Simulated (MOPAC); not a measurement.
## SnHF3: frequency calculation

- system: SnHF3, SMILES [F][SnH]([F])[F]
- method: PM6-D3H4, closed shell, dispersion D3H4 (MOPAC 23.2.5)

The geometry was optimised with PM6-D3H4.

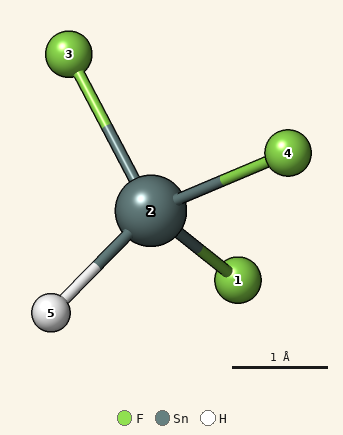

*The structure (ball-and-stick view, seen at a tilt; atoms are numbered from 1 in the order of the input). Sticks mark near contacts.*

Bond lengths as drawn: F–Sn 1.97 Å and H–Sn 1.67 Å.

Input (input.mop):
```
PM6-D3H4 THERMO(200,600,200) FORCE THREADS=1 AUX(PRECISION=6)
F3HSn, PM6-D3H4
[F][SnH]([F])[F]
F -0.334869 1 -0.574034 1 1.789968 1
Sn 0.144448 1 -0.007011 1 -0.030098 1
F -0.799500 1 1.696673 1 -0.295084 1
F -0.769048 1 -1.282196 1 -1.214743 1
H 1.787200 1 0.090833 1 -0.289861 1
```

Command:
```bash
mopac input.mop
```

The program's output:
```
MOPAC v23.2.5
PM6-D3H4 CALCULATION RESULTS

 *  PM6-D3H4   - CORRECT DISPERSION AND HYDROGEN BOND TERMS USING THE D3H4 METHOD
 *  FORCE      - FORCE CALCULATION SPECIFIED
 *  THREADS=1  - MULTI-THREADING NOT USED
 *  AUX        - OUTPUT AUXILIARY INFORMATION
 *  THERMO     - THERMODYNAMIC QUANTITIES TO BE CALCULATED
PM6-D3H4 THERMO(200,600,200) FORCE THREADS=1 AUX(PRECISION=6)
 F3HSn, PM6-D3H4
 [F][SnH]([F])[F]
   ATOM   CHEMICAL          X               Y               Z
  NUMBER   SYMBOL      (ANGSTROMS)     (ANGSTROMS)     (ANGSTROMS)

     1       F         -0.33486900  *  -0.57403400  *   1.78996800  *
     2      Sn          0.14444800  *  -0.00701100  *  -0.03009800  *
     3       F         -0.79950000  *   1.69667300  *  -0.29508400  *
     4       F         -0.76904800  *  -1.28219600  *  -1.21474300  *
     5       H          1.78720000  *   0.09083300  *  -0.28986100  *

          CARTESIAN COORDINATES

    NO.       ATOM           X           Y           Z

     1         F         -0.3349     -0.5740      1.7900
     2        Sn          0.1444     -0.0070     -0.0301
     3         F         -0.7995      1.6967     -0.2951
     4         F         -0.7690     -1.2822     -1.2147
     5         H          1.7872      0.0908     -0.2899

           Empirical Formula: H F3 Sn  =     5 atoms

      MOLECULAR POINT GROUP   :   C3v

      RHF CALCULATION, NO. OF DOUBLY OCCUPIED LEVELS = 13

          HEAT OF FORMATION =    -182.597444 KCALS/MOLE

          CARTESIAN COORDINATE DERIVATIVES

   NUMBER  ATOM         X            Y            Z

     1       F     -0.005097    -0.003923     0.006913
     2      Sn      0.013694     0.008000    -0.008448
     3       F      0.000187    -0.009682     0.014579
     4       F      0.000102    -0.009009    -0.022201
     5       H     -0.008886     0.014615     0.009158

 DIPOLE           X         Y         Z       TOTAL
 POINT-CHG.     2.245    -2.921     4.195     5.583
 HYBRID        -0.439     0.571    -0.821     1.092
 SUM            1.806    -2.350     3.375     4.492

          GRADIENT NORM =   0.04085

          MOLECULAR WEIGHT =  176.69

          ROTATIONAL CONSTANTS IN CM(-1)

          A =    0.14042300   B =    0.14039643   C =    0.09129388

           PRINCIPAL MOMENTS OF INERTIA IN UNITS OF 10**(-40)*GRAM-CM**2

          A =      199.3459   B =      199.3836   C =      306.6224

          ORIENTATION OF MOLECULE IN FORCE CALCULATION

    NO.       ATOM         X         Y         Z

     1          F      -1.8671   -0.1283    0.1844
     2         Sn       0.0986   -0.1283    0.1844
     3          F       0.6053    1.7709    0.1844
     4          F       0.6049   -0.7880   -1.5968
     5          H       0.7679   -0.9993    1.4370

    FIRST DERIVATIVES WILL BE USED IN THE CALCULATION OF SECOND DERIVATIVES

          ESTIMATED TIME TO COMPLETE CALCULATION =        0.00 SECONDS

    FOR POINT-GROUP C3v  THERE ARE   6 UNIQUE SYMMETRY FUNCTIONS.

 STEP:   1 TIME =     0.01 SECS, INTEGRAL =      0.01 TIME LEFT: 172799.99
 STEP:   2 TIME =     0.00 SECS, INTEGRAL =      0.01 TIME LEFT: 172799.99
 STEP:   3 TIME =     0.01 SECS, INTEGRAL =      0.02 TIME LEFT: 172799.98
 STEP:   4 TIME =     0.00 SECS, INTEGRAL =      0.02 TIME LEFT: 172799.98
 STEP:   5 TIME =     0.00 SECS, INTEGRAL =      0.02 TIME LEFT: 172799.98
 STEP:   6 TIME =     0.01 SECS, INTEGRAL =      0.02 TIME LEFT: 172799.98
 STEP:   7                       INTEGRAL =      0.02 TIME LEFT: 172799.98
 STEP:   8                       INTEGRAL =      0.02 TIME LEFT: 172799.98
 STEP:   9                       INTEGRAL =      0.02 TIME LEFT: 172799.98
 STEP:  10                       INTEGRAL =      0.02 TIME LEFT: 172799.98
 STEP:  11                       INTEGRAL =      0.02 TIME LEFT: 172799.98
 STEP:  12                       INTEGRAL =      0.02 TIME LEFT: 172799.98
 STEP:  13 TIME =     0.00 SECS, INTEGRAL =      0.02 TIME LEFT: 172799.98
 STEP:  14 TIME =     0.01 SECS, INTEGRAL =      0.03 TIME LEFT: 172799.97
 STEP:  15 TIME =     0.00 SECS, INTEGRAL =      0.03 TIME LEFT: 172799.97

(To convert to Hartree/Bohr^2, multiply by (10^(-21) x N x a0^2)/(4.184 x 627.51) =  0.0642)

           FORCE MATRIX IN MILLIDYNES/ANGSTROM

                  F  1      Sn  2       F  3       F  4       H  5
 ------------------------------------------------------------------
     F    1   3.648831
    Sn    2   3.516877   9.206234
     F    3   0.115076   3.517244   3.648831
     F    4   0.115286   3.516699   0.115076   3.648831
     H    5   0.105213   3.862623   0.105044   0.104530   3.899105

          HEAT OF FORMATION =    -182.597444 KCALS/MOLE

          ZERO POINT ENERGY       8.446 KCAL/MOL

           NORMAL COORDINATE ANALYSIS (Total motion = 1 Angstrom)

   Root No.       1         2         3         4         5         6         7         8

                 1 E       1 E       1 A1      2 E       2 E       2 A1      3 E       3 E

                 142.1     142.1     170.7     520.2     520.2     602.0     619.7     619.7

           1   -0.0246   -0.0498   -0.0444    0.0056    0.0125    0.2942   -0.2371    0.2385
           2    0.2273   -0.2040   -0.1489    0.0151    0.0072   -0.0010    0.0018   -0.0043
           3    0.2379    0.0190    0.2139   -0.0006   -0.0198    0.0014   -0.0052    0.0035
           4   -0.0235   -0.0475   -0.0423   -0.0061   -0.0135   -0.0229    0.0454   -0.0457
           5   -0.0489    0.0090    0.0550   -0.0136    0.0020    0.0298   -0.0295   -0.0522
           6   -0.0215    0.0317   -0.0791   -0.0062    0.0086   -0.0429   -0.0448   -0.0119
           7   -0.1155    0.2749    0.1554    0.0147    0.0120   -0.0749    0.0232    0.0793
           8   -0.0270   -0.0772    0.0045    0.0101   -0.0018   -0.2845    0.0847    0.3150
           9   -0.1077   -0.2109    0.2140    0.0190   -0.0056    0.0014   -0.0028   -0.0056
          10    0.2902    0.0780    0.1553   -0.0008    0.0190   -0.0748   -0.0793   -0.0228
          11    0.1116    0.2240   -0.2022    0.0186   -0.0120    0.0974    0.1042    0.0263
          12    0.0068   -0.0100    0.0700    0.0017   -0.0024    0.2673    0.2975    0.0790
          13   -0.0566   -0.1143   -0.0408    0.3461    0.7713   -0.0243    0.1805   -0.1817
          14   -0.1177    0.0216    0.0531    0.7778   -0.1169    0.0316   -0.1174   -0.2075
          15   -0.0517    0.0761   -0.0763    0.3565   -0.4939   -0.0455   -0.1783   -0.0473

   Root No.       9

                 3 A1

                2571.0

           1    0.0002
           2    0.0001
           3   -0.0002
           4   -0.0034
           5    0.0044
           6   -0.0063
           7   -0.0002
           8   -0.0002
           9   -0.0002
          10   -0.0002
          11    0.0002
          12    0.0001
          13    0.3981
          14   -0.5184
          15    0.7446

           MASS-WEIGHTED COORDINATE ANALYSIS (NORMAL COORDINATES)

   Root No.       1         2         3         4         5         6         7         8

                 1 E       1 E       1 A1      2 E       2 E       2 A1      3 E       3 E

                 142.1     142.1     170.7     520.2     520.2     602.0     619.7     619.7

           1   -0.0491   -0.0997   -0.0840    0.0256    0.0567    0.5558   -0.5245    0.5265
           2    0.4503   -0.4101   -0.2817    0.0689    0.0328   -0.0019    0.0039   -0.0096
           3    0.4725    0.0368    0.4047   -0.0030   -0.0904    0.0027   -0.0116    0.0077
           4   -0.1175   -0.2380   -0.1999   -0.0693   -0.1538   -0.1082    0.2509   -0.2520
           5   -0.2428    0.0456    0.2602   -0.1552    0.0235    0.1409   -0.1629   -0.2881
           6   -0.1062    0.1590   -0.3738   -0.0710    0.0986   -0.2024   -0.2476   -0.0658
           7   -0.2279    0.5518    0.2939    0.0672    0.0547   -0.1414    0.0512    0.1751
           8   -0.0539   -0.1547    0.0084    0.0462   -0.0081   -0.5375    0.1869    0.6958
           9   -0.2150   -0.4224    0.4048    0.0867   -0.0258    0.0027   -0.0062   -0.0124
          10    0.5766    0.1549    0.2938   -0.0035    0.0866   -0.1414   -0.1752   -0.0506
          11    0.2228    0.4485   -0.3825    0.0848   -0.0550    0.1841    0.2302    0.0581
          12    0.0134   -0.0200    0.1325    0.0078   -0.0108    0.5050    0.6576    0.1748
          13   -0.0260   -0.0527   -0.0178    0.3645    0.8091   -0.0106    0.0920   -0.0924
          14   -0.0538    0.0101    0.0231    0.8166   -0.1238    0.0138   -0.0597   -0.1056
          15   -0.0235    0.0352   -0.0332    0.3736   -0.5189   -0.0198   -0.0908   -0.0241

   Root No.       9

                 3 A1

                2571.0

           1    0.0010
           2    0.0004
           3   -0.0007
           4   -0.0367
           5    0.0478
           6   -0.0686
           7   -0.0007
           8   -0.0008
           9   -0.0007
          10   -0.0007
          11    0.0008
          12    0.0006
          13    0.4002
          14   -0.5210
          15    0.7484

          DESCRIPTION OF VIBRATIONS

 VIBRATION          2    1E          ATOM PAIR     ENERGY CONTRIBUTION    RADIAL
 FREQUENCY           142.08         Sn2 -- F 3         +44.1% ( 83.6%)      0.0%
 TRANSITION DIPOLE   1.4108         Sn2 -- F 4         +20.7% ( 57.3%)      4.7%
 TRAVEL (Ang.)       0.2550         Sn2 -- H 5         +18.3% ( 53.9%)      0.0%
 REDUCED MASS        7.2962         F 1 -- Sn2         +16.8% ( 51.7%)      7.9%
 EFFECTIVE MASS     37.5733
 FORCE CONSTANT      0.0868

 VIBRATION          3    1A1         ATOM PAIR     ENERGY CONTRIBUTION    RADIAL
 FREQUENCY           170.71         Sn2 -- F 3         +30.1% ( 94.3%)      1.5%
 TRANSITION DIPOLE   2.9848         Sn2 -- F 4         +30.1% ( 94.3%)      1.5%
 TRAVEL (Ang.)       0.1910         F 1 -- Sn2         +30.1% ( 94.3%)      1.5%
 REDUCED MASS       10.8331         Sn2 -- H 5          +9.8% ( 53.8%)    100.0%
 EFFECTIVE MASS     89.9485
 FORCE CONSTANT      0.1860

 VIBRATION          5    2E          ATOM PAIR     ENERGY CONTRIBUTION    RADIAL
 FREQUENCY           520.23         Sn2 -- H 5         +95.1% ( 97.6%)      0.0%
 TRANSITION DIPOLE   1.0205         F 1 -- Sn2          +2.1% ( 14.5%)     55.3%
 TRAVEL (Ang.)       0.3545         Sn2 -- F 4          +1.9% ( 13.6%)     46.3%
 REDUCED MASS        1.0311         Sn2 -- F 3          +0.9% (  9.7%)      0.9%
 EFFECTIVE MASS      3.2980
 FORCE CONSTANT      0.1644

 VIBRATION          6    2A1         ATOM PAIR     ENERGY CONTRIBUTION    RADIAL
 FREQUENCY           602.05         Sn2 -- F 3         +33.1% ( 58.3%)     87.6%
 TRANSITION DIPOLE   1.6938         Sn2 -- F 4         +33.1% ( 58.3%)     87.6%
 TRAVEL (Ang.)       0.1359         F 1 -- Sn2         +33.1% ( 58.3%)     87.6%
 REDUCED MASS        6.0637         Sn2 -- H 5          +0.7% (  8.3%)    100.0%
 EFFECTIVE MASS     24.5216
 FORCE CONSTANT      1.2949

 VIBRATION          8    3E          ATOM PAIR     ENERGY CONTRIBUTION    RADIAL
 FREQUENCY           619.72         Sn2 -- F 3         +58.0% ( 78.9%)     97.6%
 TRANSITION DIPOLE   2.2911         F 1 -- Sn2         +32.4% ( 59.0%)     88.0%
 TRAVEL (Ang.)       0.1086         Sn2 -- F 4          +6.4% ( 26.3%)     36.5%
 REDUCED MASS        9.2271         Sn2 -- H 5          +3.1% ( 18.2%)      0.0%
 EFFECTIVE MASS     28.4779
 FORCE CONSTANT      2.0879

 VIBRATION          9    3A1         ATOM PAIR     ENERGY CONTRIBUTION    RADIAL
 FREQUENCY          2570.97         Sn2 -- H 5        +100.0% (100.0%)    100.0%
 TRANSITION DIPOLE   0.0194
 TRAVEL (Ang.)       0.1620
 REDUCED MASS        0.9994
 EFFECTIVE MASS      1.1848
 FORCE CONSTANT      3.8921

      SYMMETRY NUMBER FOR POINT-GROUP C3v =  3

          SYSTEM IS A GROUND STATE

 [F][SnH]([F])[F]
 F3HSn, PM6-D3H4

          MOLECULE IS NOT LINEAR

          THERE ARE  9 GENUINE VIBRATIONS IN THIS SYSTEM
          THIS THERMODYNAMICS CALCULATION IS LIMITED TO
          MOLECULES WHICH HAVE NO INTERNAL ROTATIONS

                    CALCULATED THERMODYNAMIC PROPERTIES
                                          *
   TEMP. (K)   PARTITION FUNCTION   H.O.F.    ENTHALPY  HEAT CAPACITY ENTROPY
                                   KCAL/MOL   CAL/MOLE    CAL/K/MOL  CAL/K/MOL

 298.00  VIB.     0.1004D+02                  1754.9434    11.1171    10.4723
         ROT.     0.4151D+05                   888.2803     2.9808    24.1122
         INT.     0.4167D+06                  2643.2237    14.0979    34.5845
         TRA.     0.2271D+28                  1480.4672     4.9680    41.4126
         TOT.                     -182.597    4123.6909    19.0659    75.9971

 200.00  VIB.     0.3755D+01                   795.4837     8.2248     6.6066
         ROT.     0.2282D+05                   596.1613     2.9808    22.9235
         INT.     0.8570D+05                  1391.6450    11.2056    29.5301
         TRA.     0.1248D+28                   993.6021     4.9680    39.4315
         TOT.                     -184.336    2385.2471    16.1737    68.9616

 400.00  VIB.     0.2697D+02                  2985.9735    12.8566    14.0126
         ROT.     0.6456D+05                  1192.3226     2.9808    24.9897
         INT.     0.1741D+07                  4178.2960    15.8374    39.0022
         TRA.     0.3531D+28                  1987.2043     4.9680    42.8750
         TOT.                     -180.556    6165.5003    20.8054    81.8772

 600.00  VIB.     0.1540D+03                  5748.7171    14.5444    19.5906
         ROT.     0.1186D+06                  1788.4838     2.9808    26.1983
         INT.     0.1826D+08                  7537.2009    17.5252    45.7889
         TRA.     0.6487D+28                  2980.8064     4.9680    44.8894
         TOT.                     -176.203   10518.0073    22.4933    90.6783

   *: NOTE: HEATS OF FORMATION ARE RELATIVE TO THE
            ELEMENTS IN THEIR STANDARD STATE AT 298K
              (=  Standard Enthalpy of Formation).

            Hvib:  Zero-point energy is not included.
                   frequencies of less than zero cm-1 are not included.
            Hrot = (3/2)RT
            Htra = (3/2)RT + pV = (5/2)RT

            Heat capacity is Cp, not Cv

           FORCE CONSTANT IN CARTESIAN COORDINATES (Millidynes/A)

    ATOM   CHEMICAL       X               Y               Z
   NUMBER   SYMBOL  FORCE CONSTANT  FORCE CONSTANT  FORCE CONSTANT

      1       F        3.644627        0.127945        0.130039
      2      Sn        5.036726        5.192645        5.596707
      3       F        0.355873        3.416701        0.130038
      4       F        0.355591        0.515150        3.031871
      5       H        0.759040        1.178628        2.265985

 *                    *
 * JOB ENDED NORMALLY *
 *                    *

 TOTAL JOB TIME:             0.04 SECONDS

 == MOPAC DONE ==
```

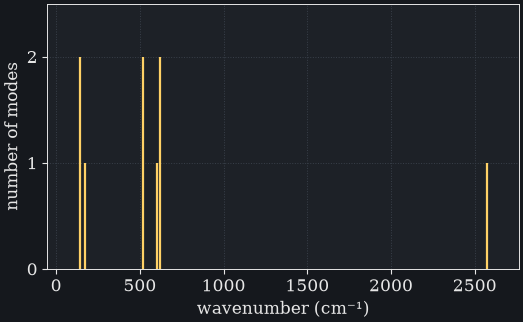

*Harmonic vibrational wavenumbers from the force constants; neighbouring modes closer than 11 cm⁻¹ are counted in one stick.*

9 modes from 142 to 2571 cm⁻¹, none imaginary.

Results in brief:

- outcome: converged
- heat of formation: −182.60 kcal/mol
- basis functions: 17
- zero-point energy: 0.013459 hartree
- wavenumbers, lowest and highest: 142 and 2571 cm⁻¹
- hardware: 1 thread of Arm Neoverse N1, 98 GiB of memory available, shared host
- peak memory: 0.072 GiB

MOPAC's energies along a path are heats of formation.
